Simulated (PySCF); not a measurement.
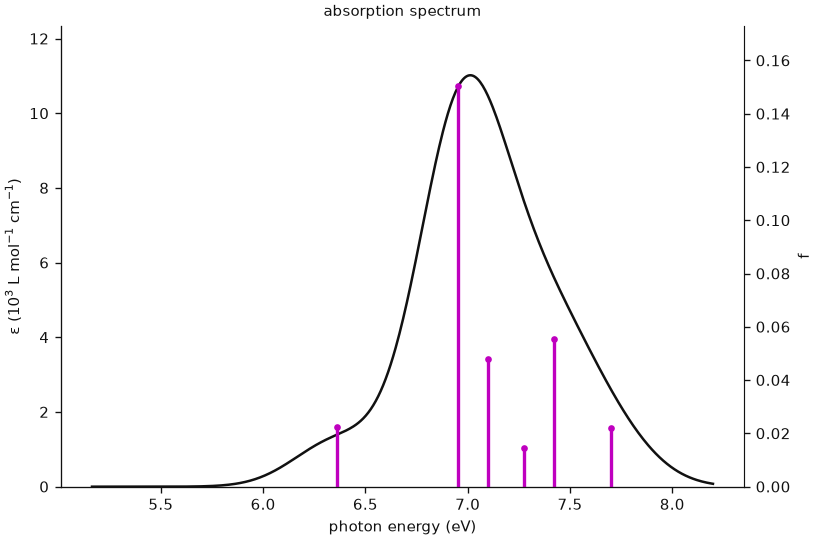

Computed absorption of C₆H₉F, SMILES FC1=CCCCC1. Vertical TDDFT excitations, PBE0/def2-SVPD in PySCF, at a PBE0-D3(BJ)/def2-SVP geometry (no frequency check), gas phase. The lowest 6 singlet states are shown; each is broadened by a Gaussian of 1/e half-width 0.30 eV. Sticks give oscillator strengths (right axis).

Q: Does any vertical transition fall in the visible?

A: No singlet lies below 3.1 eV (beyond 400 nm), so at this level no vertical transition falls in the visible.

Q: List the transitions behind the spectrum.

A:
```csv
state,E (eV),λ (nm),f,main character
S1,6.36,195,0.023,HOMO → LUMO (68 %)
S2,6.95,178,0.150,HOMO → LUMO+1 (48 %)
S3,7.10,175,0.048,HOMO → LUMO+2 (70 %)
S4,7.27,170,0.014,HOMO → LUMO+3 (85 %)
S5,7.42,167,0.055,HOMO → LUMO+4 (84 %)
S6,7.70,161,0.022,HOMO → LUMO+5 (84 %)
```

Known limits of this run: states above the negative HOMO energy depend on the basis; one conformer of a flexible molecule; core orbitals are frozen in the response.

Timing: the TDDFT PBE0/def2-SVPD run behind this (16 atoms in its input) needed 39 s of wall time on one thread (processor not recorded).
